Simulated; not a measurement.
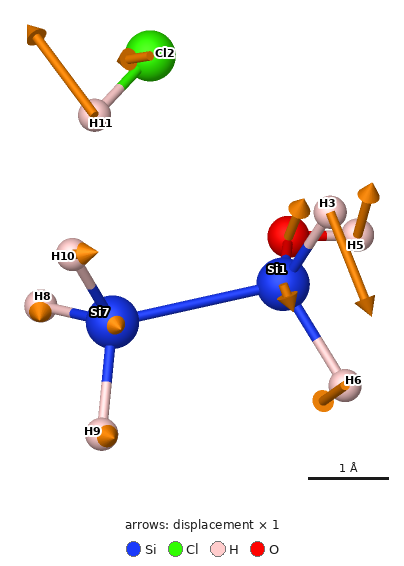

This is a relaxation of Si$_{2}$H$_{7}$OCl. The starting structure is drawn; orange arrows show the displacements, at their true length. The two geometries are superimposed by the best rigid fit.

Style: ball-and-stick. Shown at a tilt.

The run was meant to prepare an end point of a later path (reaction) calculation, from a guessed geometry; whether the relaxed structure still is that end point isn't judged here.

Level of theory: RKS B3LYP-D4/def2-SVP.

Input file:
```yaml
crystal:
  periodic: [false, false, false]
  atoms:
    - { symbol: Si, position_ang: [0.316622, -0.244052, -0.430388] }
    - { symbol: Cl, position_ang: [0.189479, 0.400556, 2.842578] }
    - { symbol: H, position_ang: [1.170309, 0.935921, -0.098418] }
    - { symbol: O, position_ang: [-1.309108, -0.020626, -0.097962] }
    - { symbol: H, position_ang: [-1.782019, 0.587514, -0.678795] }
    - { symbol: H, position_ang: [0.490792, -0.483231, -1.903052] }
    - { symbol: Si, position_ang: [1.028938, -2.092402, 0.660679] }
    - { symbol: H, position_ang: [-0.083845, -2.79559, 1.360936] }
    - { symbol: H, position_ang: [1.675739, -3.051313, -0.2869] }
    - { symbol: H, position_ang: [2.074505, -1.754746, 1.684923] }
    - { symbol: H, position_ang: [1.179689, -0.491831, 2.785798] }
basis:
  gaussian: { orbitals: def2-SVP }
hamiltonian:
  xc: b3lyp
  dispersion: d4
relax:
  f_tol: 0.03
  max_steps: 50
```

Command:
```bash
dft run input.yaml --threads 2 --pin off --max-ram 3072MiB --backend cpu --events-out ev --progress --plain --runs-dir out
```

### Atoms of which element are displaced furthest, and by how much?

Hydrogen: up to 1.72 Å, against 0.82 Å for oxygen.

### Describe the change and its energy.

The largest move after the best rigid fit is that of H11, 1.72 Å. By element the largest moves are H 1.72 Å, O 0.82 Å, Cl 0.67 Å, Si 0.39 Å. Some distances before and after: Si1–Si7 2.261 → 2.348 Å, Cl2–H11 1.334 → 1.292 Å, Si7–H10 1.502 → 1.490 Å, Si1–H3 1.494 → 1.500 Å. Bond angles that change, for instance: Si1–Si7–H9 110.8° → 106.2°, H3–Si1–O4 113.9° → 111.2°, H8–Si7–H10 107.8° → 110.0°. Among other motions, groups turn about Si1–Si7 by about 45°. After 38 accepted moves (44 points after the start) the energy has fallen by 17.2 kJ/mol. The largest force component goes from 1.1 to 0.022 eV/Å. The line search rejected the trial steps at points 5, 12, 17, 39, 41, 43 of the run, counted from 0. The forces were under the threshold at step 6 (counted from 0), but the run went on from there.

The B3LYP-D4/def2-SVP relaxation behind this (11 atoms in its input) took 5.2 min of wall time on 2 threads of Intel Xeon at 2.5 GHz (Skylake/Cascade Lake), with a peak memory of 0.24 GiB. The host was shared, and the program was a development build.
